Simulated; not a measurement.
## Electronic structure of ThTe in real space

```cif
data_structure
_symmetry_space_group_name_H-M 'P 1'
_symmetry_Int_Tables_number 1
_cell_length_a 7.7098
_cell_length_b 7.7098
_cell_length_c 3.8549
_cell_angle_alpha 90.000
_cell_angle_beta 90.000
_cell_angle_gamma 90.000
_cell_volume 229.14
loop_
_atom_site_label
_atom_site_type_symbol
_atom_site_fract_x
_atom_site_fract_y
_atom_site_fract_z
_atom_site_occupancy
Th1 Th 0.23910 0.00000 0.01541 1
Th2 Th 0.73910 0.50000 0.01541 1
Th3 Th 0.76090 0.00000 0.98459 1
Th4 Th 0.26090 0.50000 0.98459 1
Te1 Te 0.00000 0.22756 0.50000 1
Te2 Te 0.50000 0.72756 0.50000 1
Te3 Te 0.50000 0.27244 0.50000 1
Te4 Te 0.00000 0.77244 0.50000 1
```

Space group C2/m; a generated structure, not necessarily the stable one; built by placing these elements on a known structure type; not relaxed (largest force 1.3 eV/Å).

Computed with DFT PBE, scalar-relativistic, plane waves, PAW.

Core electrons are frozen (PAW), and the valence fields are smoothed inside the atomic spheres.

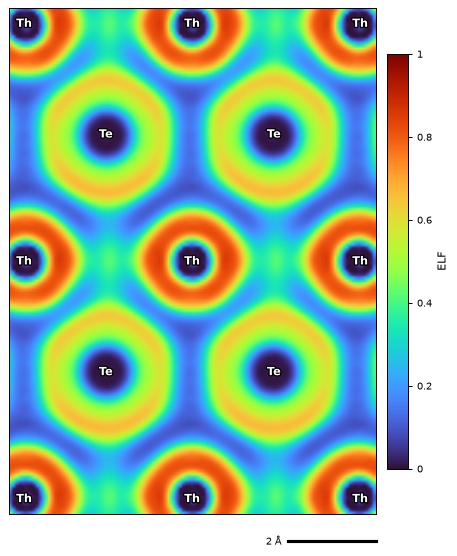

Figure 1. ELF on the (110) plane of the conventional cell.

### Read the bonding off the picture.

Atoms in the plane: Th and Te.
Th–Te (3.16 Å): the ELF is about 0.30 at the midpoint.
Th–Te (3.23 Å): the ELF peaks at about 0.65 in the valence shell of Te, 1.3 Å from its nucleus, and drops to about 0.15 between the two atoms.
Th–Te (3.46 Å): the ELF peaks at about 0.65 in the valence shell of Te, 1.3 Å from its nucleus, and drops to about 0.15 between the two atoms.
Th–Te (3.52 Å): the ELF peaks at about 0.65 in the valence shell of Te, 1.3 Å from its nucleus, and drops to about 0.10 between the two atoms.
The features right at Th lie inside the PAW spheres, where the map follows smoothed inner orbitals and isn't to be read closely.

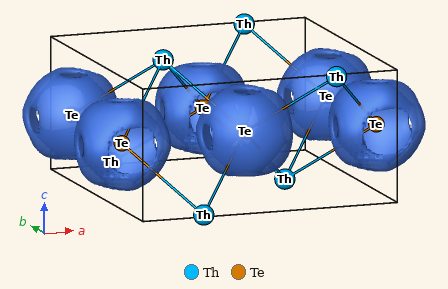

Figure 2. Isosurface of the ELF at 0.6 (blue), seen slightly off an axis. Core shells and regions of very low density are left out. Sticks mark near contacts.

### Describe the localisation domains.

The surface consists of four regions wrapped around Te (the valence shell of each), counted in one cell of 8 atoms. Regions shared between cells count once.

### Does the calculation make it a metal, or give it a gap?

It is metallic or semimetallic at this level of theory: no gap opens.

The PBE single point behind this (4 atoms in its input) took 20 s of wall time on 4 threads of Arm Neoverse V1, with a peak memory of 0.89 GiB. Command: `dft run input.yaml --threads 4 --pin off --max-ram 10240MiB --backend cpu --events-out ev --progress --plain --runs-dir out`. The host was shared with other jobs. The program was a development build.
